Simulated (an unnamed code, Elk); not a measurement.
# Bonding as seen by X-rays: LuBe3

Structure refinements treat a crystal as free atoms side by side. For a made-up structure of LuBe3 (cell and positions from a PBE relaxation) the runs below show what the calculated density changes in F(hkl).

Main program and level: Elk 11.2.3 (patched build); DFT, PBE, all-electron APW+lo, Dirac cores, scalar-relativistic bands, static density, no spin.

The structure was built from a prototype and need not be the compound's stable phase.

## Step 1: Starting point

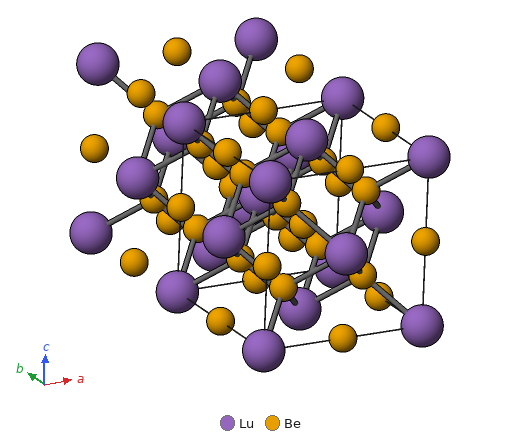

The starting structure, seen slightly off an axis (lutetium purple, beryllium orange). 1×2×1 cells are drawn. This picture shows the conventional cell, with its axes. Some periodic images of atoms are drawn too.

## Step 2: Ground state and structure factors

An all-electron density is needed, since X-rays see the cores too. Task 0 finds the density and task 195 Fourier-transforms it; tshift is off so that phases refer to the origin typed.

elk.in

```
tasks
  0
  195

xctype
  20

spinpol
  .false.

rgkmax
  7.0

gmaxvr
  14.0

lmaxo
  7

lmaxapw
  8

swidth
  0.002

tshift
  .false.

ramdisk
  .false.

hmaxvr
  5.5

maxscl
  120

epspot
  1e-06

sppath
  './'

avec
  0.00000000000 5.55417621309 5.55417621309
  5.55417621309 0.00000000000 5.55417621309
  5.55417621309 5.55417621309 -0.00000000000

atoms
  2
  'Lu.in'
  1
  0.0000000000 -0.0000000000 -0.0000000000   0.000000 0.000000 0.000000
  'Be.in'
  3
  0.7500000000 0.7500000000 0.7500000000   0.000000 0.000000 0.000000
  0.2500000000 0.2500000000 0.2500000000   0.000000 0.000000 0.000000
  0.5000000000 0.5000000000 0.5000000000   0.000000 0.000000 0.000000

ngridk
  7 7 7
```

Launch:

```
OMP_NUM_THREADS=4 elk
```

Numbers of over 12 decimals in the logs are rounded to 6 here.

What it wrote:

```text
┌─────────────────────────┐
│ Elk code version 11.2.3 │
└─────────────────────────┘

All units are atomic (Hartree, Bohr, etc.)

┌─────────────────────────────────────────────────┐
│ Ground-state run starting from atomic densities │
└─────────────────────────────────────────────────┘

Lattice vectors :
   0.000000000       5.554176213       5.554176213
   5.554176213       0.000000000       5.554176213
   5.554176213       5.554176213      -0.000000000

Reciprocal lattice vectors :
 -0.5656271125      0.5656271125      0.5656271125
  0.5656271125     -0.5656271125      0.5656271125
  0.5656271125      0.5656271125     -0.5656271125

Unit cell volume      :    342.6801577
Brillouin zone volume :   0.7238534471

Muffin-tin inner radius fraction :   0.1000000000E-01

Nuclei treated as point charges

Species : 1 (Lu)
 parameters loaded from : Lu.in
 name : lutetium
 nuclear charge    :   -71.00000000
 electronic charge :    71.00000000
 atomic mass :    318945.3298
 muffin-tin radius :    2.800000000
 number of radial points in muffin-tin :   1393
 inner part over the whole radius :   0.9962478555E-02
 number on inner part of muffin-tin    :    999
 approximate nuclear radius :   0.9954169502E-04
 number of mesh points to nuclear radius :    517
 atomic positions (lattice), magnetic fields (Cartesian) :
  1 :   0.00000000  0.00000000  0.00000000    0.00000000  0.00000000  0.00000000

Species : 2 (Be)
 parameters loaded from : Be.in
 name : beryllium
 nuclear charge    :   -4.000000000
 electronic charge :    4.000000000
 atomic mass :    16428.20280
 muffin-tin radius :    1.800000000
 number of radial points in muffin-tin :    593
 inner part over the whole radius :   0.9826427374E-02
 number on inner part of muffin-tin    :    403
 approximate nuclear radius :   0.4290726161E-04
 number of mesh points to nuclear radius :    156
 atomic positions (lattice), magnetic fields (Cartesian) :
  1 :  -0.25000000 -0.25000000 -0.25000000    0.00000000  0.00000000  0.00000000
  2 :   0.25000000  0.25000000  0.25000000    0.00000000  0.00000000  0.00000000
  3 :   0.50000000  0.50000000  0.50000000    0.00000000  0.00000000  0.00000000

Total number of atoms per unit cell :    4
Total muffin-tin volume :    165.2393960
 ratio of muffin-tin to unit cell volume :   0.4821971517

Spin treatment :
 spin-unpolarised

Number of Bravais lattice symmetries :   48
Number of crystal symmetries         :   48
Crystal has inversion symmetry
Real symmetric eigensolver will be used

k-point grid :      7     7     7
k-point offset :    0.000000000       0.000000000       0.000000000
k-point set is reduced with full crystal symmetry group
Total number of k-points :       20

Muffin-tin radius times maximum |G+k| :    7.000000000
 using average radius
Maximum |G+k| for APW functions       :    3.414634146
Maximum (1/2)|G+k|²                   :    5.829863177
Maximum |G| for potential and density :    14.00000000
Constant for pseudocharge density :   10
 order of it for each species :   17  17
 order of it for pair densities of each species (exact exchange by exxq0 0: 18) :   17   6
Radial integration step length :    1

G-vector grid sizes :     36    36    36
Number of G-vectors :    16049

Maximum angular momentum used for
 APW functions            :    8
 outer part of muffin-tin :    7
 inner part of muffin-tin :    2

Total nuclear charge    :   -83.00000000
Total core charge       :    52.00000000
Total valence charge    :    31.00000000
Total excess charge     :    0.000000000
Total electronic charge :    83.00000000

Effective Wigner radius, rₛ :   0.9951932434

Number of empty states         :     16
Total number of valence states :     32
Total number of core states    :     52

Third-order local-orbitals added for an l without core states : T
Total number of local-orbitals :     55

Exchange-correlation functional :     20     0     0
 Perdew-Burke-Ernzerhof, Phys. Rev. Lett. 77, 3865 (1996)
 gradient requirement :    1
[...]
xc potential                :     -374.84511485296
 exchange                    :     -305.80996940304
 correlation                 :     -4.651578
 electron entropic           :    -0.34365862406014E-03
 total energy                :     -14635.127269891

Density of states at Fermi energy :    23.55818223
 (states/Hartree/unit cell)

Estimated indirect band gap :   0.1364855493E-01
 from k-point 5 to k-point 7
Estimated direct band gap   :   0.5699256472E-01
 at k-point 9

Charges :
 core                        :    52.00000000
 valence                     :    31.00000000
 interstitial                :    5.185683764
 muffin-tins (core leakage)
  species : 1 (Lu)
   atom 1                    :    69.43176108     (  0.3806555640E-06)
  species : 2 (Be)
   atom 1                    :    2.823144878     (  0.1152083529E-02)
[...]
total in muffin-tins        :    77.81431624
 total calculated charge     :    82.99663915
 total charge                :    83.00000000
 error                       :   0.3360849026E-02

RMS change in Kohn-Sham potential (target) :    5.853704856     (  0.1000000000E-05)
Absolute change in total energy (target)   :    9.452062652     (  0.1000000000E-03)

[... loops 3 to 16 left out ...]

┌──────────────────┐
│ Loop number : 17 │
└──────────────────┘

Energies :
 Fermi                       :     0.259584
 sum of occupied eigenvalues :     -8934.2591605796
 electron kinetic            :      16298.722239573
 core electron kinetic       :      15803.846717488
 Coulomb                     :     -30613.149934217
 Coulomb potential           :     -24826.389084647
 nuclear-nuclear             :     -1122.9624806759
 electron-nuclear            :     -34170.138934001
 Hartree                     :      4679.9514804598
 Madelung                    :     -18199.955391894
 xc potential                :     -406.59231550509
 exchange                    :     -306.35190139441
 correlation                 :     -4.659380
 electron entropic           :    -0.36471474426016E-03
 total energy                :     -14625.439341254

Density of states at Fermi energy :    24.74228260
 (states/Hartree/unit cell)

Estimated indirect band gap :   0.1359575566E-01
 from k-point 5 to k-point 7
Estimated direct band gap   :   0.5525379937E-01
 at k-point 9

Charges :
 core                        :    52.00000000
 valence                     :    31.00000000
 interstitial                :    5.033497432
 muffin-tins (core leakage)
  species : 1 (Lu)
[...]
species : 2 (Be)
[...]
total in muffin-tins        :    77.96650257
 total calculated charge     :    82.99667691
 total charge                :    83.00000000
 error                       :   0.3323089424E-02

RMS change in Kohn-Sham potential (target) :   0.5889953466E-06 (  0.1000000000E-05)
Absolute change in total energy (target)   :   0.3220253348E-05 (  0.1000000000E-03)

Convergence targets achieved

┌──────────────────┐
│ Loop number : 18 │
└──────────────────┘

Energies :
 Fermi                       :     0.259584
 sum of occupied eigenvalues :     -8934.2591475381
 electron kinetic            :      16298.722230215
 core electron kinetic       :      15803.846720038
 Coulomb                     :     -30613.149905545
 Coulomb potential           :     -24826.389087508
 nuclear-nuclear             :     -1122.9624806759
 electron-nuclear            :     -34170.138873963
 Hartree                     :      4679.9514490933
 Madelung                    :     -18199.955361791
 xc potential                :     -406.59229024454
 exchange                    :     -306.35190045764
 correlation                 :     -4.659380
 electron entropic           :    -0.36471471797601E-03
 total energy                :     -14625.439320995

Density of states at Fermi energy :    24.74228115
 (states/Hartree/unit cell)

Estimated indirect band gap :   0.1359576115E-01
 from k-point 5 to k-point 7
Estimated direct band gap   :   0.5525380411E-01
 at k-point 9

Charges :
 core                        :    52.00000000
 valence                     :    31.00000000
 interstitial                :    5.033497497
 muffin-tins (core leakage)
  species : 1 (Lu)
[...]
species : 2 (Be)
   atom 1                    :    2.779993424     (  0.1144891593E-02)
   atom 2                    :    2.779993424     (  0.1144891593E-02)
   atom 3                    :    2.699884968     (  0.1113399496E-02)
 total in muffin-tins        :    77.96650250
 total calculated charge     :    82.99667691
 total charge                :    83.00000000
 error                       :   0.3323089312E-02

┌──────────────────────────────┐
│ Self-consistent loop stopped │
└──────────────────────────────┘

Warning : core states of species 2 leak from the muffin-tin :   0.1144891593E-02

Wrote STATE.OUT
```

Elapsed: 13 s, on 4 threads of Arm Neoverse V2, shared host; peak memory 0.16 GiB.

SFACRHO.OUT:

```text

h k l indices transformed by vhmat matrix:
   1.000000000       0.000000000       0.000000000    
   0.000000000       1.000000000       0.000000000    
   0.000000000       0.000000000       1.000000000    

      h      k      l  multipl.   |H|            Re(F)            Im(F)           |F|

      0      0      0      1   0.0000000       82.999999      0.31536860E-17   82.999999    
     -1      0      0      8  0.97969490       60.980177     -0.10598830E-14   60.980177    
     -1      0     -1      6   1.1312542       59.585821      0.20694314E-14   59.585821    
      1      0     -1     12   1.5998351       62.731807      0.44113554E-15   62.731807    
     -2     -1     -2     24   1.8759729       52.674356     -0.41133436E-14   52.674356    
      0      2      0      8   1.9593898       51.894178     -0.45521310E-15   51.894178    
     -2      0     -2      6   2.2625084       55.316310      0.36242585E-14   55.316310    
      0     -2      1     24   2.4655114       46.976583      0.11779155E-14   46.976583    
     -2      1     -1     24   2.5295613       46.404864      0.17346378E-14   46.404864    
     -3     -2     -3     24   2.7709956       50.259015      0.68202669E-14   50.259015    
     -3      0      0      8   2.9390847       42.914037     -0.31138771E-14   42.914037    
      1     -2     -2     24   2.9390847       42.887181     -0.33941264E-14   42.887181    
     -4     -2     -2     12   3.1996701       46.387934      0.62559475E-14   46.387934    
      1      2     -2     48   3.3462951       39.773996      0.16621302E-15   39.773996    
     -3     -3     -4     24   3.3937627       39.436706      0.63720089E-14   39.436706    
      3      0      3      6   3.3937627       39.419257     -0.56719256E-14   39.419257    
     -1     -3     -4     24   3.5773400       43.279129      0.58103529E-14   43.279129    
      0     -4     -1     24   3.7090650       37.266486     -0.29787638E-14   37.266486
```

Elk indexes on the primitive cell of elk.in and gives |H| = 4π sin θ/λ in inverse bohr. Below, one row stands for each form hkl of the conventional cell (m members, Friedel mates merged), F is for one primitive cell and the density is static (no thermal factor). Free-atom factors are Waasmaier and Kirfel's, and R is Σm||F|−|F'||/Σm|F|.

| hkl | m | sin θ/λ (Å⁻¹) | abs F, DFT | neutral atoms | diff. |
| --- | --- | --- | --- | --- | --- |
| 111 | 8 | 0.147 | 60.980 | 61.137 | -0.157 |
| 200 | 6 | 0.170 | 59.586 | 59.826 | -0.240 |
| 220 | 12 | 0.241 | 62.732 | 62.942 | -0.210 |
| 311 | 24 | 0.282 | 52.674 | 52.789 | -0.114 |
| 222 | 8 | 0.295 | 51.894 | 51.965 | -0.071 |
| 400 | 6 | 0.340 | 55.316 | 55.482 | -0.166 |
| 331 | 24 | 0.371 | 46.977 | 47.109 | -0.133 |
| 420 | 24 | 0.380 | 46.405 | 46.525 | -0.120 |
| 422 | 24 | 0.417 | 50.259 | 50.380 | -0.121 |
| 333 | 8 | 0.442 | 42.914 | 43.002 | -0.088 |
| 511 | 24 | 0.442 | 42.887 | 43.002 | -0.115 |
| 440 | 12 | 0.481 | 46.388 | 46.522 | -0.134 |
| 531 | 48 | 0.503 | 39.774 | 39.871 | -0.097 |
| 442 | 24 | 0.510 | 39.437 | 39.529 | -0.092 |
| 600 | 6 | 0.510 | 39.419 | 39.529 | -0.109 |
| 620 | 24 | 0.538 | 43.279 | 43.435 | -0.156 |
| 533 | 24 | 0.558 | 37.267 | 37.361 | -0.095 |
| 622 | 24 | 0.564 | 36.982 | 37.080 | -0.098 |
| 444 | 8 | 0.589 | 40.704 | 40.861 | -0.157 |
| 711 | 24 | 0.607 | 35.182 | 35.268 | -0.086 |
| 551 | 24 | 0.607 | 35.184 | 35.268 | -0.084 |
| 640 | 24 | 0.613 | 34.943 | 35.029 | -0.087 |

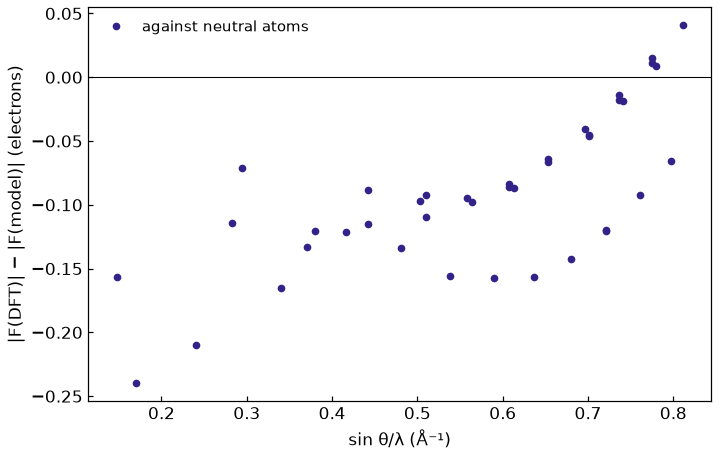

Difference between the calculated structure factors and the independent-atom ones.

## Step 3: The highest occupied states alone

An energy window below the Fermi level keeps the highest occupied states, to see at which angles they scatter; shallow core shells can lie inside it and anion s states outside. No new self-consistency is needed.

Edit elk.in of step 2 so:

```diff
@@ -1,3 +1,2 @@
 tasks
-  0
   195
@@ -40,2 +39,5 @@
 
+wsfac
+  -0.181410 0.559580
+
 sppath
```

Launch:

```
OMP_NUM_THREADS=4 elk
```

What it wrote:

```text
┌─────────────────────────────────┐
│ Elk code version 11.2.3 started │
└─────────────────────────────────┘

Info(readinput): the functional depends on the density's gradient
 muffin-tin radial points multiplied by    2.00000
 (not where nrmtscf is given)

┌────────────────────┐
│ Current task : 195 │
└────────────────────┘

Info(sfacrho): density structure factors written to SFACRHO.OUT

 Energy window :  -0.1814100000      0.5595800000

┌──────────────────┐
│ Elk code stopped │
└──────────────────┘
```

Wall time 4.2 s (4 threads); peak memory 0.16 GiB.

States within 12 eV below the Fermi level hold 23.00 electrons; any levels below the window count with the cores. Their amplitudes can exceed the total, where window and core parts have opposite phase:

| hkl | sin θ/λ (Å⁻¹) | abs F, window | abs F, all |
| --- | --- | --- | --- |
| 111 | 0.147 | 12.253 | 60.980 |
| 200 | 0.170 | 11.790 | 59.586 |
| 220 | 0.241 | 10.804 | 62.732 |
| 311 | 0.282 | 9.846 | 52.674 |
| 222 | 0.295 | 9.610 | 51.894 |
| 400 | 0.340 | 8.381 | 55.316 |
| 331 | 0.371 | 7.838 | 46.977 |
| 420 | 0.380 | 7.639 | 46.405 |
| 422 | 0.417 | 6.807 | 50.259 |
| 333 | 0.442 | 6.372 | 42.914 |

[end of part 1 of 2]

[Logs are printed without paths, hosts, clocks, repeated set-up lines and the standing remarks that a program may print on its own settings, such as how far it seeks lower states.]

[Hosts, paths, dates, database ids (printed as entryN), source tags and the programs' standing remarks are cut or masked in the printed files.]
